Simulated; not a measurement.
**Geometry relaxation, with input and output: Cl2**

- system: Cl2
- method: RKS PBE-D4/def2-SVPD

Figures and captions count atoms from 1; the log counts them from 0 in places.

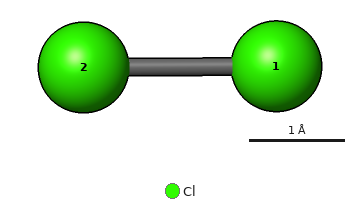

**Figure 1.** The starting structure (ball-and-stick view, seen on its broad side; atoms are numbered from 1 in the order of the input).

Input
```yaml
crystal:
  periodic: [false, false, false]
  atoms:
    - { symbol: Cl, position_ang: [0.0, 0.0, 0.0] }
    - { symbol: Cl, position_ang: [2.04, 0.0, 0.0] }
basis:
  gaussian: { orbitals: def2-SVPD }
hamiltonian:
  xc: pbe
  dispersion: d4
output:
  forces: true
relax:
  f_tol: 0.003
  max_steps: 120
```

Hardware: 1 thread of Intel Xeon @ 2.50GHz (Skylake/Cascade Lake), 189 GiB of memory available, shared host.

Run as:
```bash
dft run input.yaml --threads 1 --pin off --max-ram 2560MiB --backend cpu --events-out ev --progress --plain --runs-dir out
```

Log
```
The last accepted step is kept in [file] (removed where the run ends without a failure and the disk answers)
Engine: dft, x86_64-unknown-linux-gnu
Functional definition: PBE
  parameter kappa = 0.804
  parameter beta = 0.06672455060314922
  exchange = pbe_x(kappa = kappa, mu = beta*pi^2/3)
  correlation = pbe_c(beta = beta)
552 factors; their error is unknown
mean field evaluation 1: about -25026.3773 eV, gradient 6.5e0 eV
mean field evaluation 2: about -25026.4582 eV, gradient 3.9e0 eV
mean field evaluation 4: about -25026.4945 eV, gradient 3.2e-1 eV
mean field evaluation 8: about -25026.4765 eV, gradient 2.5e-3 eV
mean field -25026.47649047 eV, -919.7060474696 hartree, gradient 6.6e-6 eV, S^2 0.000000; 0 other end points of the search recorded, 0 dependent functions left out
the calculation of the forces begins
reference -25026.47653119 eV, -919.7060489662 hartree; 17, 17 occupied and 37, 37 virtual orbitals, 552 factors
relax step   1: F+E_penalty+E_count = -25026.50671285 eV  Δ(F+E_penalty+E_count) = +0.000e0 eV  max|allowed force component| = 3.019e-1 eV/Å  Δτ_max = 0.0000 Å  (23 SCF iters, accepted)
these checks for a lower state are left out or cut short: starts, cluster_reference, orbital_swaps, neighbouring_geometries, increment
552 factors; their error is unknown
mean field evaluation 16: about -25026.4793 eV, gradient 8.9e-6 eV
mean field -25026.47930088 eV, -919.7061507505 hartree, gradient 3.3e-6 eV, S^2 0.000000; 0 other end points of the search recorded, 0 dependent functions left out
the calculation of the forces begins
reference -25026.47934162 eV, -919.7061522476 hartree; 17, 17 occupied and 37, 37 virtual orbitals, 552 factors
relax step   2: F+E_penalty+E_count = -25026.50949910 eV  Δ(F+E_penalty+E_count) = -2.786e-3 eV  max|allowed force component| = 2.825e-2 eV/Å  Δτ_max = 0.0085 Å  (25 SCF iters, accepted)
these checks for a lower state are left out or cut short: starts, cluster_reference, orbital_swaps, neighbouring_geometries, increment
552 factors; their error is unknown
mean field -25026.47932924 eV, -919.7061517926 hartree, gradient 6.1e-5 eV, S^2 0.000000; 0 other end points of the search recorded, 0 dependent functions left out
the calculation of the forces begins
reference -25026.47936998 eV, -919.7061532898 hartree; 17, 17 occupied and 37, 37 virtual orbitals, 552 factors
relax step   3: F+E_penalty+E_count = -25026.50952496 eV  Δ(F+E_penalty+E_count) = -2.587e-5 eV  max|allowed force component| = 1.932e-3 eV/Å  Δτ_max = 0.0009 Å  (17 SCF iters, accepted)
552 factors; their error is unknown
mean field evaluation 32: about -25026.4971 eV, gradient 1.9e-3 eV
```

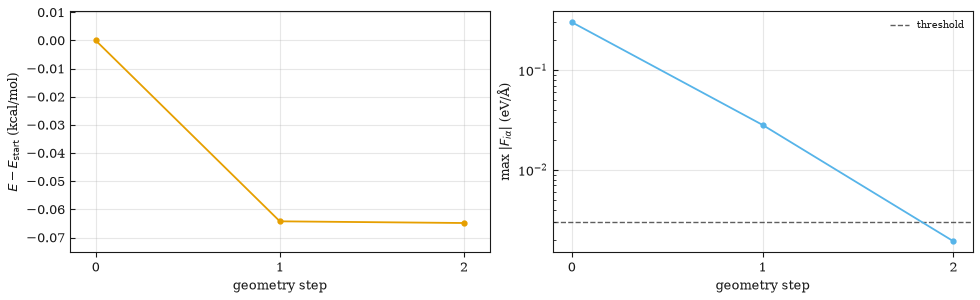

**Figure 2.** Progress of the relaxation, step by step (the first geometry is step 0 here and step 1 in the log). After 2 geometry steps the energy has fallen by 0.06 kcal/mol. Largest force component: 0.3 eV/Å at the start, 0.0019 eV/Å at the end. The largest moves after the best rigid fit, 0.009 Å, are those of Cl1 and Cl2. Distances before and after: Cl1–Cl2 2.040 → 2.059 Å. (Atoms are counted from 1 in the order of the input.)

```
mean field -25026.47932924 eV, -919.7061517926 hartree, gradient 6.1e-5 eV, S^2 0.000000; 1 other end points of the search recorded, 0 dependent functions left out
the calculation of the forces begins
reference -25026.47936998 eV, -919.7061532898 hartree; 17, 17 occupied and 37, 37 virtual orbitals, 552 factors
Total energy: -25026.50956570 eV, -919.7072629622 hartree
Atom 0 at    -0.009392    -0.000000     0.000000 Å, force    -0.001932     0.000000     0.000000 eV/Å
Atom 1 at     2.049392     0.000000    -0.000000 Å, force     0.001932    -0.000000    -0.000000 eV/Å
Dipole moment:     0.000000    -0.000000     0.000000 e Å
```

Trajectory as extended XYZ (Å, eV, eV/Å), 3 frames, from step=1 to step=3
```
2
Properties=species:S:1:pos:R:3:forces:R:3 step=1 energy=-25026.50671
Cl    0.0000    0.0000    0.0000   -0.3019   0.0000   0.0000
Cl    2.0400    0.0000    0.0000    0.3019   0.0000   0.0000
2
Properties=species:S:1:pos:R:3:forces:R:3 step=2 energy=-25026.50950
Cl   -0.0085    0.0000    0.0000   -0.0283   0.0000   0.0000
Cl    2.0485    0.0000    0.0000    0.0283   0.0000   0.0000
2
Properties=species:S:1:pos:R:3:forces:R:3 step=3 energy=-25026.50953
Cl   -0.0094    0.0000    0.0000   -0.0019   0.0000   0.0000
Cl    2.0494    0.0000    0.0000    0.0019   0.0000   0.0000
```

Results in brief

```csv
quantity,value
outcome,converged
total energy,−25026.5096 eV
mean-field energy,−25026.4794 eV
largest force (length of the vector) at the end,0.002 eV/Å
wall time,9.4 s (CPU time 5.2 s; the host was busy)
peak memory,0.1 GiB
```
